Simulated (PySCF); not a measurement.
# C6H8N2: NMR shifts and electronic excitations in gas and solvents, part 2 of 2

PySCF 2.14.0. Atoms count from 0.

## 7. Ultraviolet spectrum: CAM-B3LYP/def2-SVPD

The job: settings as JSON, then the geometry in Å.

```
{"job": {"kind": "uv", "xc": "CAM-B3LYP", "basis": "def2-SVPD", "dynamic": true, "nstates": 6, "ntriplets": 0}, "charge": 0, "multiplicity": 1}
C      2.554335     0.416972    -0.222988
N      1.477105    -0.353857    -0.760281
C      0.184501    -0.280540    -0.339808
C     -0.237317     0.646283     0.639546
C     -1.577660     0.657818     0.995511
C     -2.465044    -0.234161     0.391612
C     -1.940771    -1.110406    -0.556921
N     -0.664639    -1.142014    -0.916871
H      2.746553     0.204356     0.846241
H      3.473473     0.191471    -0.779589
H      2.370826     1.501849    -0.318657
H      1.661044    -1.105030    -1.411102
H      0.469615     1.333169     1.105962
H     -1.930574     1.365670     1.750291
H     -3.525211    -0.253704     0.647915
H     -2.596743    -1.834162    -1.056336
```

Method: TDDFT CAM-B3LYP/def2-SVPD, vertical, gas phase, core orbitals frozen in the response.

What it wrote:

```text
coarse grid: 13600 points
cycle   1  E = -342.4416668082  dE =  1.497e+00  |g| = 3.949e-01  |ddm| = 1.077e+01
cycle   2  E = -342.4524977486  dE = -1.083e-02  |g| = 3.913e-01  |ddm| = 3.559e+00
cycle   3  E = -342.4839260550  dE = -3.143e-02  |g| = 6.525e-02  |ddm| = 2.086e+00
cycle   4  E = -342.4845973111  dE = -6.713e-04  |g| = 3.909e-02  |ddm| = 3.523e-01
cycle   5  E = -342.4849491462  dE = -3.518e-04  |g| = 5.913e-03  |ddm| = 1.674e-01
cycle   6  E = -342.4849591144  dE = -9.968e-06  |g| = 2.511e-03  |ddm| = 2.708e-02
final grid: 132208 points
cycle   7  E = -342.5462180470  dE = -3.586e-05  |g| = 3.814e-03  |ddm| = 1.329e-01
cycle   8  E = -342.5462175362  dE =  5.108e-07  |g| = 4.210e-03  |ddm| = 1.903e-02
cycle   9  E = -342.5462219186  dE = -4.382e-06  |g| = 5.604e-04  |ddm| = 1.251e-02
cycle  10  E = -342.5462219910  dE = -7.242e-08  |g| = 2.566e-04  |ddm| = 2.883e-03
cycle  11  E = -342.5462220095  dE = -1.851e-08  |g| = 6.686e-05  |ddm| = 2.027e-03
cycle  12  E = -342.5462220113  dE = -1.843e-09  |g| = 2.337e-05  |ddm| = 2.168e-04
cycle  13  E = -342.5462220118  dE = -4.933e-10  |g| = 7.551e-06  |ddm| = 2.429e-04
converged SCF energy = -342.5462220118

Static polarisability (au): isotropic 87.510, principal 53.907 88.235 120.387

Singlet excitations
state   eV       nm        f      main configurations
  1   4.6689    265.6   0.08333   H->L 0.94
  2   5.3665    231.0   0.00363   H-1->L 0.96
  3   5.7137    217.0   0.25910   H->L+1 0.58, H->L+2 0.33
  4   5.7937    214.0   0.00860   H->L+2 0.57, H->L+1 0.32
  5   6.1212    202.5   0.00033   H-1->L+2 0.51, H-1->L+1 0.46
  6   6.3584    195.0   0.00068   H->L+3 0.72, H->L+4 0.18
```

Run time: 86 s. Hardware: 1 thread of Arm Neoverse N1, shared host; peak memory 1.1 GiB.

The orbitals next to the gap, with their largest atomic shares:

| orbital | eV | atoms |
| --- | --- | --- |
| HOMO−3 | -10.12 | N1 23 %, C5 18 %, C4 12 % |
| HOMO−2 | -9.25 | N7 24 %, C3 21 %, C4 20 % |
| HOMO−1 | -8.78 | N7 58 %, C6 11 %, C2 10 % |
| HOMO | -7.16 | N1 28 %, C5 17 %, C3 13 % |
| LUMO | 0.57 | C4 24 %, N7 19 %, C6 16 % |
| LUMO+1 | 1.31 | C0 19 %, C2 12 %, C5 9 % |
| LUMO+2 | 1.34 | C0 16 %, C2 13 %, C5 10 % |

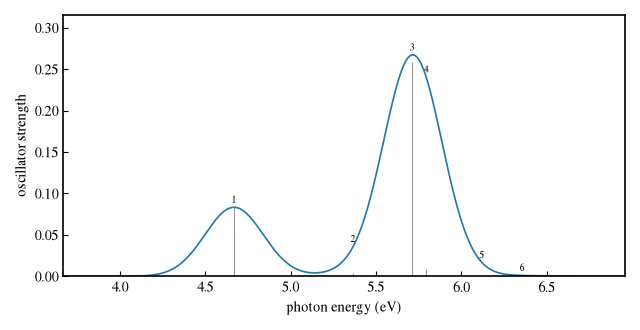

Absorption spectrum from the 6 singlet states computed; above the last one it falls off for lack of states. Lines are broadened to a width of 0.40 eV (Gaussian).

Ground-state properties from the same run:

| property | computed |
| --- | --- |
| dipole moment (D) | 1.97 |
| polarisability (Å³) | 12.97 |
| HOMO–LUMO gap (eV) | 7.73 |
| −ε(HOMO) (eV) | 7.16 |
| C6 with itself (au) | 2881 |

## 8. Ultraviolet spectrum: CAM-B3LYP/def2-SVPD in acetonitrile

Settings changed since step 7:

```diff
@@ -1,2 +1,2 @@
-{"job": {"kind": "uv", "xc": "CAM-B3LYP", "basis": "def2-SVPD", "dynamic": true, "nstates": 6, "ntriplets": 0}, "charge": 0, "multiplicity": 1}
+{"job": {"kind": "uv", "xc": "CAM-B3LYP", "basis": "def2-SVPD", "solvent": "acetonitrile", "nstates": 6, "ntriplets": 0}, "charge": 0, "multiplicity": 1}
 C      2.554335     0.416972    -0.222988
```

Level: TDDFT CAM-B3LYP/def2-SVPD, vertical, IEF-PCM acetonitrile (non-equilibrium linear response), core orbitals frozen in the response.

What it wrote:

```text
coarse grid: 13600 points
cycle   1  E = -342.4541695066  dE =  1.485e+00  |g| = 3.834e-01  |ddm| = 1.088e+01
cycle   2  E = -342.4667345736  dE = -1.257e-02  |g| = 3.634e-01  |ddm| = 3.667e+00
cycle   3  E = -342.4935159934  dE = -2.678e-02  |g| = 5.411e-02  |ddm| = 1.899e+00
cycle   4  E = -342.4939959103  dE = -4.799e-04  |g| = 3.298e-02  |ddm| = 4.212e-01
cycle   5  E = -342.4942386441  dE = -2.427e-04  |g| = 5.149e-03  |ddm| = 1.209e-01
cycle   6  E = -342.4942459680  dE = -7.324e-06  |g| = 1.878e-03  |ddm| = 4.345e-02
final grid: 132208 points
cycle   7  E = -342.5554480023  dE = -3.642e-05  |g| = 3.482e-03  |ddm| = 1.315e-01
cycle   8  E = -342.5554484132  dE = -4.109e-07  |g| = 3.492e-03  |ddm| = 1.702e-02
cycle   9  E = -342.5554511249  dE = -2.712e-06  |g| = 3.708e-04  |ddm| = 6.139e-03
cycle  10  E = -342.5554511556  dE = -3.066e-08  |g| = 2.214e-04  |ddm| = 1.716e-03
cycle  11  E = -342.5554511679  dE = -1.229e-08  |g| = 5.325e-05  |ddm| = 1.566e-03
cycle  12  E = -342.5554511689  dE = -1.039e-09  |g| = 2.083e-05  |ddm| = 1.790e-04
cycle  13  E = -342.5554511692  dE = -3.059e-10  |g| = 6.519e-06  |ddm| = 2.350e-04
converged SCF energy = -342.5554511692

Static polarisability (au): isotropic 122.395, principal 75.311 127.184 164.689

Singlet excitations
state   eV       nm        f      main configurations
  1   4.5366    273.3   0.11218   H->L 0.96
  2   5.5122    224.9   0.00479   H-1->L 0.96
  3   5.5816    222.1   0.35650   H->L+1 0.94
  4   5.8997    210.2   0.00203   H->L+2 0.91
  5   6.3199    196.2   0.00036   H-1->L+1 0.97
  6   6.5522    189.2   0.00433   H->L+3 0.76, H->L+4 0.14
```

It took 68 s on 1 thread of Arm Neoverse N1, shared host; peak memory 1.1 GiB.

Key values: HOMO -7.18 eV, LUMO 0.44 eV; lowest singlet 4.54 eV.

## 9. TDDFT and polarisability: CAM-B3LYP/def2-SVPD in chloroform

Settings changed since step 8:

```diff
@@ -1,2 +1,2 @@
-{"job": {"kind": "uv", "xc": "CAM-B3LYP", "basis": "def2-SVPD", "solvent": "acetonitrile", "nstates": 6, "ntriplets": 0}, "charge": 0, "multiplicity": 1}
+{"job": {"kind": "uv", "xc": "CAM-B3LYP", "basis": "def2-SVPD", "solvent": "chloroform", "nstates": 6, "ntriplets": 0}, "charge": 0, "multiplicity": 1}
 C      2.554335     0.416972    -0.222988
```

Method: TDDFT CAM-B3LYP/def2-SVPD, vertical, IEF-PCM chloroform (non-equilibrium linear response), core orbitals frozen in the response.

What it wrote:

```text
coarse grid: 13600 points
cycle   1  E = -342.4509402393  dE =  1.488e+00  |g| = 3.856e-01  |ddm| = 1.085e+01
cycle   2  E = -342.4630805509  dE = -1.214e-02  |g| = 3.693e-01  |ddm| = 3.611e+00
cycle   3  E = -342.4907865797  dE = -2.771e-02  |g| = 5.613e-02  |ddm| = 1.945e+00
cycle   4  E = -342.4912932593  dE = -5.067e-04  |g| = 3.428e-02  |ddm| = 3.901e-01
cycle   5  E = -342.4915563283  dE = -2.631e-04  |g| = 5.217e-03  |ddm| = 1.342e-01
cycle   6  E = -342.4915639163  dE = -7.588e-06  |g| = 1.993e-03  |ddm| = 3.534e-02
final grid: 132208 points
cycle   7  E = -342.5527834133  dE = -3.634e-05  |g| = 3.514e-03  |ddm| = 1.314e-01
cycle   8  E = -342.5527837374  dE = -3.242e-07  |g| = 3.566e-03  |ddm| = 1.706e-02
cycle   9  E = -342.5527866216  dE = -2.884e-06  |g| = 3.933e-04  |ddm| = 7.271e-03
cycle  10  E = -342.5527866561  dE = -3.450e-08  |g| = 2.346e-04  |ddm| = 1.880e-03
cycle  11  E = -342.5527866701  dE = -1.409e-08  |g| = 5.681e-05  |ddm| = 1.805e-03
cycle  12  E = -342.5527866714  dE = -1.240e-09  |g| = 2.202e-05  |ddm| = 1.766e-04
cycle  13  E = -342.5527866718  dE = -3.668e-10  |g| = 6.790e-06  |ddm| = 2.528e-04
converged SCF energy = -342.5527866718

Static polarisability (au): isotropic 111.186, principal 67.125 114.472 151.959

Singlet excitations
state   eV       nm        f      main configurations
  1   4.5496    272.5   0.11924   H->L 0.95
  2   5.4636    226.9   0.00482   H-1->L 0.96
  3   5.5735    222.5   0.37494   H->L+1 0.94
  4   5.8834    210.7   0.00264   H->L+2 0.90
  5   6.2602    198.1   0.00037   H-1->L+1 0.97
  6   6.4953    190.9   0.00209   H->L+3 0.75, H->L+4 0.14
```

It took 68 s on 1 thread of Arm Neoverse N1, shared host; peak memory 1.1 GiB.

In short: HOMO -7.16 eV, LUMO 0.49 eV; lowest singlet 4.55 eV.

## 10. Comparing the runs: NMR shifts

Shifts (ppm) of some atoms, chosen among heavy atoms and hydrogens apart, with basis size and wall time:

| run | C2 | C6 | C4 | H13 | H12 | N7 | N1 | functions | time |
| --- | --- | --- | --- | --- | --- | --- | --- | --- | --- |
| PBE0/pcSseg-1 in acetonitrile | 162.9 | 156.1 | 146.2 | 7.78 | 6.40 | 293.6 | 95.1 | 176 | 37 s |
| PBE0/pcSseg-1 in chloroform | 162.5 | 155.8 | 145.2 | 7.69 | 6.27 | 297.0 | 93.1 | 176 | 34 s |
| WP04/pcSseg-1 in chloroform | 164.1 | 155.3 | 144.3 | 7.31 | 6.03 | 292.0 | 89.8 | 176 | 35 s |
| wB97X-D/pcSseg-1 in chloroform | 165.2 | 157.8 | 147.6 | 7.76 | 6.30 | 294.9 | 87.8 | 176 | 46 s |

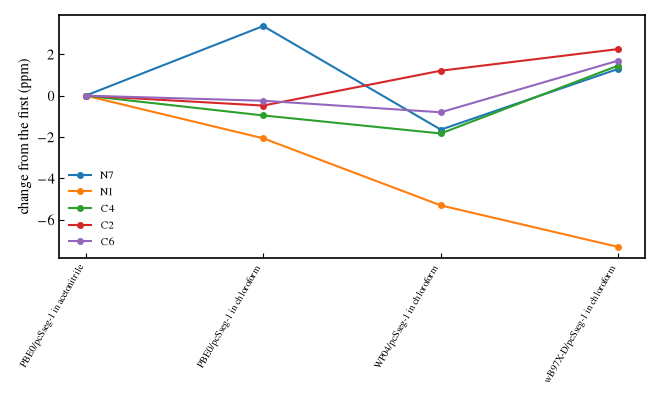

How five of the tabulated atoms move from run to run.

## 11. Comparing the runs: electronic excitations

Excitations and ground-state properties, with basis size and wall time:

| run | lowest singlet (eV) | brightest (eV) | f | gap (eV) | α (Å³) | μ (D) | functions | time |
| --- | --- | --- | --- | --- | --- | --- | --- | --- |
| CAM-B3LYP/def2-SVPD | 4.67 | 5.71 | 0.259 | 7.73 | 12.97 | 1.97 | 224 | 86 s |
| CAM-B3LYP/def2-SVPD in acetonitrile | 4.54 | 5.58 | 0.356 | 7.63 | 18.14 | 2.78 | 224 | 68 s |
| CAM-B3LYP/def2-SVPD in chloroform | 4.55 | 5.57 | 0.375 | 7.65 | 16.48 | 2.53 | 224 | 68 s |

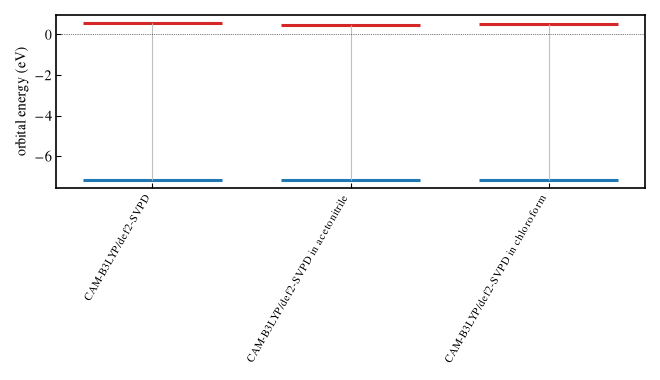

HOMO (blue) and LUMO (red) run by run.

The continuum's effect on the ground state:

| solvent | ε | polarisation energy (Eh) | μ (D) |
| --- | --- | --- | --- |
| chloroform | 4.71 | -0.0074 | 2.53 |
| acetonitrile | 35.69 | -0.0109 | 2.78 |

## 12. Summary of results

This closing draws on all 2 parts.

| quantity | value |
| --- | --- |
| point group | C1 |
| rotational constants (main isotopes) | 5.14, 1.58, 1.22 GHz |
| ¹³C shifts against TMS (PBE0/pcSseg-1, acetonitrile) | 162.9, 156.1, 146.2, 117.0, 106.2, 29.2 ppm |
| ¹H shifts against TMS (PBE0/pcSseg-1, acetonitrile, means over atoms taken as alike) | 8.16, 7.78, 6.68, 6.40, 4.55, 2.92 ppm |
| ¹⁵N shifts against NH3 (PBE0/pcSseg-1, acetonitrile) | 293.6, 95.1 ppm |
| lowest singlet (CAM-B3LYP/def2-SVPD) | 4.67 eV (266 nm), f = 0.083 |
| brightest single state of those computed | state 3, 5.71 eV, f = 0.259 |
| range of the shift of N7 (PBE0/pcSseg-1 runs) | 293.6 to 297.0 ppm |
| range of the lowest singlet | 4.54 to 4.67 eV |

**Reading.** The optimisation took 8 steps and gained 0.214 eV; among the close pairs (by a distance rule), C3–H12 changed most, from 1.040 to 1.090 Å. No frequency check was run at this level, so the end point may be a saddle. At PBE0/pcSseg-1: The widest tensor belongs to N7: span 497 ppm, with a paramagnetic part of -360 ppm. NICS(1)zz of -22 ppm above the planar ring from C2 marks a diatropic (aromatic) ring current. The lowest singlet, at 4.67 eV, is HOMO→LUMO 0.94 and is bright; of the 6 states computed, the strongest absorption comes from state 3 at 5.71 eV. At one level, PBE0/pcSseg-1: In ppm, N7 moves most: its shift spreads over 3.4 ppm, from 293.6 (PBE0/pcSseg-1 in acetonitrile) to 297.0 (PBE0/pcSseg-1 in chloroform). The lowest singlet runs from 4.54 eV (CAM-B3LYP/def2-SVPD in acetonitrile) to 4.67 eV (CAM-B3LYP/def2-SVPD), while the orbital gap spans 7.63 to 7.73 eV. The lowest state need not be the same one in every run. The continuum holds electrostatics alone: no hydrogen bonds to the solvent, and the gas-phase geometry is kept.
